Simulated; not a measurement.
# Metal on semiconductor: SiC/WS2/ZrN, part 6 of 6

Is SiC/WS2/ZrN a contact for electrons or for holes? The semiconductor is SiC zinc blende(111), undoped, with its far face capped by hydrogen, and the metal is ZrN rock salt(111), with WS2 3R layers between them (two layers in the relaxed core). After relaxation the nearest pair at the metal is Zr–S at 2.80 Å, at a slant. The common net has a side of 3.097 Å, which strains the semiconductor by +0.0 %, the layer between by -2.3 % and the metal by -4.8 %, against typed lattice constants near PBE's. The first steps treat the bulk crystals alone.

PBE+D3(BJ) DFT, plane waves, PAW files (the session's first sound run).

So far. Step 7 (T(E) from the semiconductor into the metal, atomic …): The semiconductor's channels close between -1.20 and +0.20 eV. In the worse lead the potential repeats within 42 meV, which the program flags as too much for a lead, so the metal lead, which has this step, is on the short side. At one or more of this run's solves the program warned of density in the dipole ramp over its bound, where dipole, forces and levels can be off.

## (9) The first cell with another functional

This step: LDA DFT, plane waves, PAW files; ballistic transmission by layer matching between semi-infinite leads.

System of this step: SiC/WS2/ZrN. The cell holds 31 atoms: 7 C, 7 Si, 2 S, 1 W, 7 Zr, 6 N and 1 H. Its edges and angles: a = 3.097 Å, b = 3.097 Å, c = 54.969 Å, α = 90.0°, β = 90.0°, γ = 120.0°. Regions: left electrode, 14 atoms (7 C and 7 Si); barrier, 3 atoms (2 S and 1 W); right electrode, 13 atoms (7 Zr and 6 N). Vacuum lies along c.

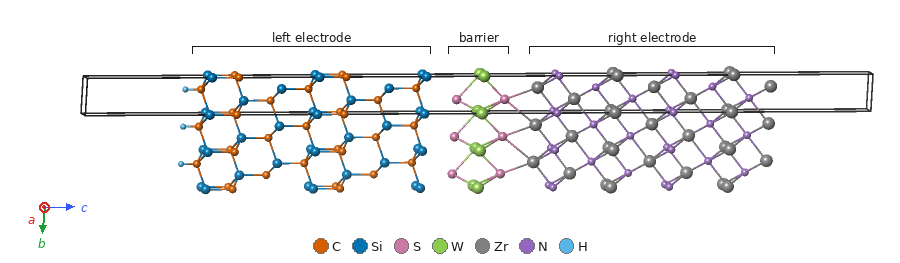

The cell of this step (carbon orange, silicon blue, sulfur pink, tungsten green, zirconium grey, nitrogen purple, hydrogen blue). Bonds to atoms that aren't drawn are left out. 1×3×1 cells are drawn. Some periodic images of atoms are drawn too.

The first cell is run again with another functional of like gap, which tests the alignment more than the gap.

Contents of input.yaml:

```yaml
crystal:
  lattice:
    - [3.097, 0.0, 0.0]
    - [-1.5485, 2.6820806755, 0.0]
    - [0.0, 0.0, 54.9685804979]
  atoms:
    - { symbol: C, position: [0.66666667, 0.33333333, 0.1473569069] }
    - { symbol: Si, position: [0.0, 0.0, 0.1586838946] }
    - { symbol: C, position: [0.0, 0.0, 0.1929712607] }
    - { symbol: Si, position: [0.33333333, 0.66666667, 0.2042982483] }
    - { symbol: C, position: [0.33333333, 0.66666667, 0.2385856144] }
    - { symbol: Si, position: [0.66666667, 0.33333333, 0.2499126021] }
    - { symbol: C, position: [0.66666667, 0.33333333, 0.2841999681] }
    - { symbol: Si, position: [0.0, 0.0, 0.2955269558] }
    - { symbol: C, position: [0.0, 0.0, 0.3298143219] }
    - { symbol: Si, position: [0.33333333, 0.66666667, 0.3411413095] }
    - { symbol: C, position: [0.33333333, 0.66666667, 0.3754286756] }
    - { symbol: Si, position: [0.66666667, 0.33333333, 0.3867556633] }
    - { symbol: C, position: [0.66666667, 0.33333333, 0.4212599427] }
    - { symbol: Si, position: [0.0, 0.0, 0.4318324624] }
    - { symbol: S, position: [0.33333333, 0.66666667, 0.4754412116] }
    - { symbol: W, position: [0.0, 0.0, 0.5052159229] }
    - { symbol: S, position: [0.33333333, 0.66666667, 0.5366957507] }
    - { symbol: Zr, position: [0.66666667, 0.33333333, 0.5759333674] }
    - { symbol: "N", position: [0.0, 0.0, 0.6008545645] }
    - { symbol: Zr, position: [0.33333333, 0.66666667, 0.625080717] }
    - { symbol: "N", position: [0.66666667, 0.33333333, 0.6498380977] }
    - { symbol: Zr, position: [0.0, 0.0, 0.6745954785] }
    - { symbol: "N", position: [0.33333333, 0.66666667, 0.6993528593] }
    - { symbol: Zr, position: [0.66666667, 0.33333333, 0.7241102401] }
    - { symbol: "N", position: [0.0, 0.0, 0.7488676209] }
    - { symbol: Zr, position: [0.33333333, 0.66666667, 0.7736250017] }
    - { symbol: "N", position: [0.66666667, 0.33333333, 0.7983823825] }
    - { symbol: Zr, position: [0.0, 0.0, 0.8231397633] }
    - { symbol: "N", position: [0.33333333, 0.66666667, 0.8478971441] }
    - { symbol: Zr, position: [0.66666667, 0.33333333, 0.8726545249] }
    - { symbol: H, position: [0.66666667, 0.33333333, 0.1273454751] }
kpoints:
  mp_grid: { grid: [12, 12, 1] }
scf:
  occupations: { method: fermi_dirac, width: 0.1 }
  max_iter: 150
hamiltonian:
  xc: lda
efield:
  axis: 3
  dipole_correction: true
output:
  transmission:
    kmesh: [18, 18]
    e_range: [-2.5, 2.5]
    de: 0.05
    leads: [[5, 7], [23, 25]]
  dos: { projected: true, e_range: [-6, 5], de: 0.05 }
  write_potential: true
  write_density: true
  volumetric_format: npy
```

Command:

```console
> dft run input.yaml --threads 4 --pin off --max-ram 16384MiB --backend cpu --events-out ev --progress --plain --runs-dir out
```

Numbers of over 12 decimals in the logs are rounded to 6 here.

Output:

```text
[...]
Crystal: 31 atoms, lattice volume = 456.591 Å³
Basis set: ecut = 420 eV, 8895 PW (Γ)
Bands: 130, of which v1, the nominal top of the filled ones, is band 99 counted from 1 (98 counted from 0)
Symmetry: 6 space group operations
[...]
k-points: 19 of 144 (time reversal used)
[...]
SCF iter   1: F=—  HF=-48659.603661 eV  |F-HF|=—  |Δ(HF+E_count)|=         —  Δρ=1.16e-2  dr2=3.90e1  ethr=1.77e-3  p=-0.143 e·Å  D=-5.66e-2 V/Å  ΔV_dip=3.11 eV  dr2_dipole=3.14e-2  V_vac-E_F(+/−)=5.59/2.55 eV  ⟨swp⟩=8.1  Hψ=12672  notcnv=0  defer=25
[...]
SCF iter  19: F=-48659.098367 eV  HF=-48659.098367 eV  |F-HF|=5.93e-8  |Δ(HF+E_count)|=   1.30e-9  Δρ=1.30e-6  dr2=5.29e-8  ethr=5.08e-11  p=-0.069 e·Å  D=-2.75e-2 V/Å  ΔV_dip=1.51 eV  dr2_dipole=1.40e-8  V_vac-E_F(+/−)=4.66/3.18 eV  ⟨swp⟩=17.2  Hψ=7621  notcnv=0
[...]
SCF 1 converged in 19 iterations: F = -48659.098367 eV  dr2 = 5.29e-8
[...]
transmission: 185 of 1850 steps passed
transmission: 370 of 1850 steps passed
[...]
transmission: 1850 of 1850 steps passed
[...]
SCF converged after 19 iterations
Free energy (F): -48659.098367 eV
[...]
Internal energy: -48658.835617 eV  (E = F + TS)
E sigma→0 (E₀):  -48658.966992 eV
Entropy (-TS):   -0.262751 eV (-8.476 meV/atom)
Fermi energy:    10.204451 eV
Dipole field:    D = -0.027353 V/Å  (p = -0.069020 e·Å, saw-weighted, corrected)
Work function:   Φ+ = 4.6586 eV (in doubt: plateau slope 1.6e-1 eV/Å)   Φ− = 3.1783 eV
[...]
--- Band table (eV; the first three rows and the last of 19) ---
  k-point 0: bands = [... 95 lower, 9.6118, 10.0261, 10.1577, 10.1577, 10.4719, 10.4719, 10.6547, 10.8462, ... 27 higher]
  k-point 1: bands = [... 95 lower, 9.5580, 9.8062, 10.0974, 10.3401, 10.3911, 10.5044, 10.5728, 10.8429, ... 27 higher]
  k-point 2: bands = [... 95 lower, 9.2649, 9.6010, 9.8057, 10.1548, 10.4230, 10.6688, 10.7477, 10.9105, ... 27 higher]
  k-point 18: bands = [... 95 lower, 10.1670, 10.3357, 10.3694, 10.7476, 11.2056, 11.2526, 11.2570, 11.3860, ... 27 higher]
--- Transmission ---
  basis      : 73 plane waves across, 50 finite elements along
  points     : 37, standing for a mesh of 18 x 18
[...]
channels       : 0.000000e0 a spin
[...]
slowest decay  : 0.0907 /Å at (0.5000, 0.0000)
[...]
channels       : 1.240741e0 a spin
[...]
slowest decay  : 0.4374 /Å at (0.3333, 0.3333)
  junction   : crystal 0 to crystal 1, 16.88 to 39.63 Å
    transmission   : 0.000000e0 a spin
[...]
```

Run time: 2.9 min. Hardware: 4 threads of Arm Neoverse V2, shared host; peak memory 2.4 GiB; 11 min of CPU time.

Numbers from this step:

```yaml
free_energy: -48659.0984 eV
fermi_energy: 10.20 eV
potential_step_in_the_lower_lead: 33.4 meV
potential_step_in_the_upper_lead: 43.5 meV
```

One spin. The transmission, zone mean by energy, zero at the Fermi level:

```csv
energy (eV),"transmission, zone mean"
-2.5000,0.0522
-2.2500,0.00159
-2.0000,6.1e-4
-1.7500,4.3e-4
-1.5000,3.6e-4
-1.2500,0
-1.0000,0
-0.7500,0
-0.5000,0
-0.2500,0
0.0000,0
0.2500,5.4e-5
0.5000,0.00886
0.7500,0.00385
1.0000,0.00291
1.2500,0.0108
1.5000,0.0532
1.7500,0.127
2.0000,0.221
2.1000,0.244
2.2500,0.184
2.4000,0.208
2.5000,0.212
```

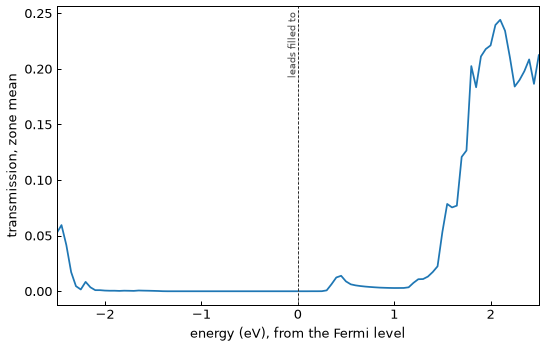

Transmission, zone mean, plotted against energy.

One spin. Table of open channels, zone mean by energy, zero at the Fermi level:

| energy (eV) | lower lead | upper lead |
| --- | --- | --- |
| -2.5000 | 1.37 | 0.231 |
| -2.2500 | 1.09 | 0.287 |
| -2.0000 | 0.75 | 0.417 |
| -1.7500 | 0.472 | 0.454 |
| -1.5000 | 0.287 | 0.620 |
| -1.2500 | 0.0463 | 0.694 |
| -1.0000 | 0 | 0.809 |
| -0.7500 | 0 | 0.957 |
| -0.5000 | 0 | 1.03 |
| -0.2500 | 0 | 1.05 |
| 0.0000 | 0 | 1.24 |
| 0.2500 | 0.0278 | 1.39 |
| 0.5000 | 0.0648 | 1.48 |
| 0.7500 | 0.139 | 1.61 |
| 1.0000 | 0.176 | 1.63 |
| 1.2500 | 0.306 | 1.67 |
| 1.5000 | 0.343 | 1.74 |
| 1.7500 | 0.398 | 1.69 |
| 2.0000 | 0.528 | 1.80 |
| 2.2500 | 0.602 | 2.01 |
| 2.5000 | 0.713 | 2.00 |

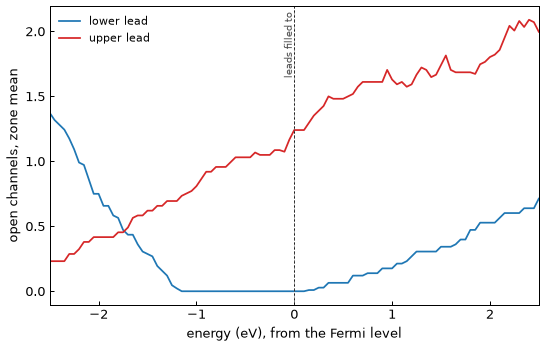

Open channels, zone mean against energy.

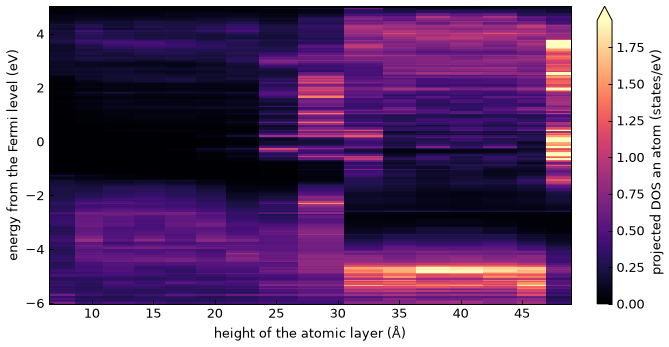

Projected DOS an atom over height of the atomic layer and energy from the Fermi level. Layers: H C Si C Si C Si C Si C Si C Si C Si S W S Zr N Zr N Zr N Zr N Zr N Zr N Zr; projections on atoms miss part of the total, and the computed bands can run out at the top of the range; a column is the mean of 2 neighbouring layers, the last of those left over.

The semiconductor's channels close between -1.20 and +0.15 eV. In the worse lead the potential repeats within 44 meV, which the program flags as too much for a lead, so the metal lead, which has this step, is on the short side. At one or more of this run's solves the program warned of density in the dipole ramp over its bound, where dipole, forces and levels can be off.

## (10) The same cell, other settings

This step: PBE DFT, plane waves, PAW files; ballistic transmission by layer matching between semi-infinite leads; changed: output.transmission.e_range = [-1, 1], output.transmission.de = 0.1.

This run repeats an earlier one, its twin (the mis run, 3 atomic planes between the electrodes), with two settings changed (output.transmission.e_range, output.transmission.de; files written aside). It is meant to test what the energy window and step decide. Where the input is shown as a difference, that is against the step before, not the twin.

Edit input.yaml of step 9 so:

```diff
@@ -43,3 +43,3 @@
 hamiltonian:
-  xc: lda
+  xc: pbe
 efield:
@@ -50,4 +50,4 @@
     kmesh: [18, 18]
-    e_range: [-2.5, 2.5]
-    de: 0.05
+    e_range: [-1, 1]
+    de: 0.1
     leads: [[5, 7], [23, 25]]
```

Output:

```text
[...]
Crystal: 31 atoms, lattice volume = 456.591 Å³
Basis set: ecut = 420 eV, 8895 PW (Γ)
Bands: 130, of which v1, the nominal top of the filled ones, is band 99 counted from 1 (98 counted from 0)
Symmetry: 6 space group operations
[...]
k-points: 19 of 144 (time reversal used)
[...]
SCF iter   1: F=—  HF=-50025.883073 eV  |F-HF|=—  |Δ(HF+E_count)|=         —  Δρ=1.03e-2  dr2=3.46e1  ethr=1.77e-3  p=-0.143 e·Å  D=-5.66e-2 V/Å  ΔV_dip=3.11 eV  dr2_dipole=8.49e-3  V_vac-E_F(+/−)=5.28/2.24 eV  ⟨swp⟩=8.5  Hψ=12851  notcnv=0  defer=30
[...]
SCF iter  20: F=-50025.452847 eV  HF=-50025.452847 eV  |F-HF|=6.20e-8  |Δ(HF+E_count)|=   2.68e-8  Δρ=1.52e-6  dr2=6.70e-8  ethr=5.08e-11  p=-0.069 e·Å  D=-2.72e-2 V/Å  ΔV_dip=1.50 eV  dr2_dipole=9.98e-9  V_vac-E_F(+/−)=4.46/2.99 eV  ⟨swp⟩=15.4  Hψ=9651  notcnv=0
[...]
SCF 1 converged in 20 iterations: F = -50025.452847 eV  dr2 = 6.70e-8
[...]
transmission: 161 of 1591 steps passed
transmission: 321 of 1591 steps passed
[...]
transmission: 1591 of 1591 steps passed
[...]
SCF converged after 20 iterations
Free energy (F): -50025.452847 eV
[...]
Internal energy: -50025.190688 eV  (E = F + TS)
E sigma→0 (E₀):  -50025.321768 eV
Entropy (-TS):   -0.262158 eV (-8.457 meV/atom)
Fermi energy:    10.477441 eV
Dipole field:    D = -0.027150 V/Å  (p = -0.068506 e·Å, saw-weighted, corrected)
Work function:   Φ+ = 4.4555 eV (in doubt: plateau slope 1.6e-1 eV/Å)   Φ− = 2.9870 eV
[...]
--- Band table (eV; the first three rows and the last of 19) ---
  k-point 0: bands = [... 95 lower, 9.9035, 10.3110, 10.4455, 10.4455, 10.7571, 10.7571, 10.9295, 11.1216, ... 27 higher]
  k-point 1: bands = [... 95 lower, 9.8389, 10.1033, 10.3801, 10.6259, 10.6720, 10.7806, 10.8551, 11.1154, ... 27 higher]
  k-point 2: bands = [... 95 lower, 9.5385, 9.8797, 10.0860, 10.4377, 10.6972, 10.9415, 11.0254, 11.1902, ... 27 higher]
  k-point 18: bands = [... 95 lower, 10.4415, 10.6043, 10.6343, 11.0557, 11.4718, 11.5160, 11.5205, 11.6511, ... 27 higher]
--- Transmission ---
  basis      : 73 plane waves across, 43 finite elements along
  points     : 37, standing for a mesh of 18 x 18
[...]
channels       : 0.000000e0 a spin
[...]
slowest decay  : 0.0937 /Å at (0.5000, 0.0000)
[...]
channels       : 1.240741e0 a spin
[...]
slowest decay  : 0.4372 /Å at (0.3333, 0.3333)
  junction   : crystal 0 to crystal 1, 16.88 to 39.63 Å
    transmission   : 0.000000e0 a spin
[...]
```

Elapsed: 1.8 min, on 4 threads; peak memory 2.4 GiB.

Numbers from this step:

- free energy: -50025.4528 eV
- Fermi energy: 10.48 eV
- potential step in the lower lead: 33.1 meV
- potential step in the upper lead: 42.4 meV

One spin. Transmission, zone mean against energy, zero at the Fermi level:

```
energy (eV)  transmission, zone mean
     -1.000                        0
     -0.900                        0
     -0.800                        0
     -0.700                        0
     -0.600                        0
     -0.500                        0
     -0.400                        0
     -0.300                        0
     -0.200                        0
     -0.100                        0
      0.000                        0
      0.100                        0
      0.200                   1.4e-5
      0.300                   6.8e-4
      0.400                   0.0117
      0.500                  0.00886
      0.600                  0.00510
      0.700                  0.00411
      0.800                  0.00344
      0.900                  0.00300
      1.000                  0.00278
```

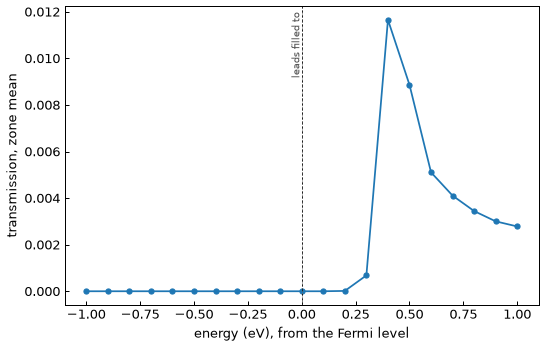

Transmission, zone mean against energy.

One spin. Table of open channels, zone mean by energy, zero at the Fermi level:

| energy (eV) | lower lead | upper lead |
| --- | --- | --- |
| -1.000 | 0 | 0.809 |
| -0.900 | 0 | 0.901 |
| -0.800 | 0 | 0.957 |
| -0.700 | 0 | 0.957 |
| -0.600 | 0 | 1.03 |
| -0.500 | 0 | 1.03 |
| -0.400 | 0 | 1.07 |
| -0.300 | 0 | 1.05 |
| -0.200 | 0 | 1.09 |
| -0.100 | 0 | 1.07 |
| 0.000 | 0 | 1.24 |
| 0.100 | 0 | 1.24 |
| 0.200 | 0.00926 | 1.35 |
| 0.300 | 0.0278 | 1.43 |
| 0.400 | 0.0648 | 1.48 |
| 0.500 | 0.0648 | 1.5 |
| 0.600 | 0.120 | 1.52 |
| 0.700 | 0.120 | 1.61 |
| 0.800 | 0.139 | 1.61 |
| 0.900 | 0.176 | 1.61 |
| 1.000 | 0.176 | 1.63 |

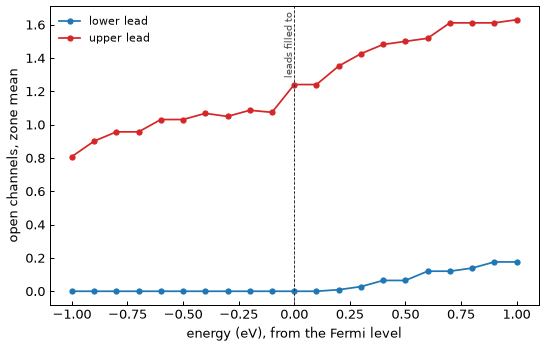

Open channels, zone mean against energy.

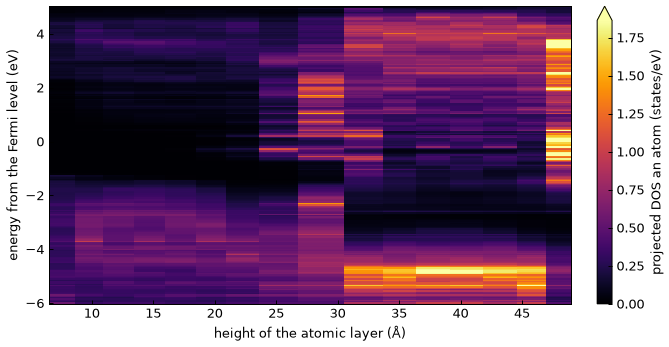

Projected DOS an atom over height of the atomic layer and energy from the Fermi level. Layers: H C Si C Si C Si C Si C Si C Si C Si S W S Zr N Zr N Zr N Zr N Zr N Zr N Zr; projections on atoms miss part of the total, and the computed bands can run out at the top of the range; a column is the mean of 2 neighbouring layers, the last of those left over.

The mean transmission between -1.00 and +1.00 eV (each run's own grid, so a coarse step samples sharp features differently) is 0.00190 against 0.00194 in the twin: a change of -2 %, at 0.64 times the CPU time. At one or more of this run's solves the program warned of density in the dipole ramp over its bound, where dipole, forces and levels can be off.

## (11) Outcome

| Item | Value |
| --- | --- |
| valence edge of the semiconductor lead against the Fermi level, 3 planes | -1.20 eV |
| conduction edge of the semiconductor lead against the Fermi level, 3 planes | +0.15 eV |
| valence edge of the semiconductor lead against the Fermi level, 6 planes | -1.20 eV |
| conduction edge of the semiconductor lead against the Fermi level, 6 planes | +0.20 eV |
| valence edge of the semiconductor lead against the Fermi level, 9 planes | -1.20 eV |
| conduction edge of the semiconductor lead against the Fermi level, 9 planes | +0.20 eV |
| valence edge of the semiconductor lead against the Fermi level, LDA | -1.20 eV |
| conduction edge of the semiconductor lead against the Fermi level, LDA | +0.15 eV |

What this shows: The metal's Fermi level lies in the gap of the semiconductor, 0.15 eV under the first conduction channel and 1.20 eV over the last valence one, as read in the lead, away from the contact; bands can bend on the way there. The edges are read from the typed mesh and energy grid, to 0.05 eV at best; the semiconductor's potential still steps by 33 meV a period, so they depend on where the lead is cut. Adding 6 atomic planes to the layer under the metal moves the conduction edge by +0.05 eV, about one grid step or less. LDA moves the edges to -1.20 and +0.15 eV, 1.35 eV apart on the grid against 1.35 eV. The semiconductor is undoped and only a few nanometres thick, with its far face capped by hydrogen. A semilocal functional narrows gaps, and the two barriers add up to the gap, so their sum is too small. No spin-orbit coupling, phonons, disorder or image charges enter; the interfaces are ordered, one cell wide and lattice-matched by strain. Semilocal gaps are too small, which can bring a band edge of the barrier nearer to the Fermi level than it is.

[Logs are printed without paths, hosts, clocks, repeated set-up lines and the standing remarks that a program may print on its own settings, such as how far it seeks lower states.]

[Hosts, paths, dates, database ids (printed as entryN), source tags and the programs' standing remarks are cut or masked in the printed files.]
